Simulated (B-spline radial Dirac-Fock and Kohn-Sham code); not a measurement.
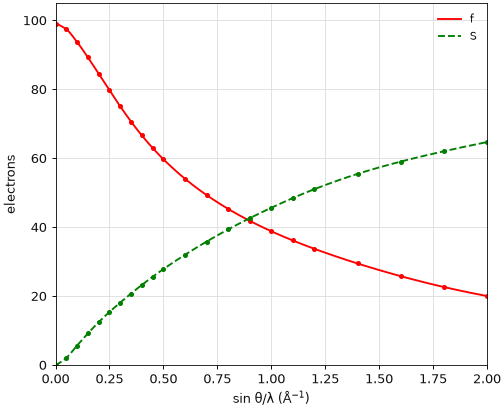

Fig. 1. The X-ray form factor f and the incoherent scattering function S against sin θ/λ. It refers to atomic Es in the configuration [Rn] 5f11 7s2. The calculation used the spherical Dirac–Fock density (average of configuration), S by Waller and Hartree (a radial B-spline solver).

f starts at 99, the number of electrons, falls to half near sin θ/λ = 0.70 Å⁻¹, and is 59.7 at sin θ/λ = 0.50 Å⁻¹ and 38.8 at sin θ/λ = 1.00 Å⁻¹. S rises from 0 to 27.8 at sin θ/λ = 0.50 Å⁻¹ and tends to 99. The initial fall is set by Σ⟨r²⟩ = 93.7 bohr².
